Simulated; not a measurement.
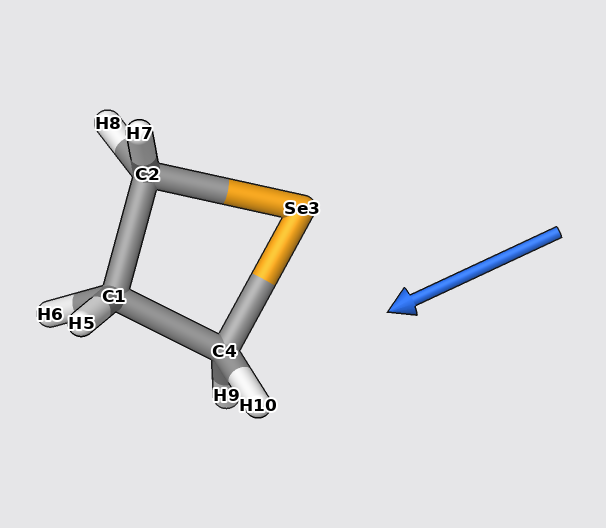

The arrow beside the molecule shows the direction of the dipole moment, from the negative to the positive end (its length means nothing). The geometry was computed by an optimisation with PBE-D4/def2-SVP. No frequency run is at hand to confirm it as a minimum. Properties computed with RKS PBE-D4/def2-SVP.

> Estimate the dipole moment.

1.66 D; it points from the side of Se3 to the side of H5, H6 (the outermost atoms at the two ends).

The run behind this (10 atoms in its input) took 6.5 s (wall time) on 4 threads of Arm Neoverse V1. The host was shared, so the time is rough. The program was a development build.
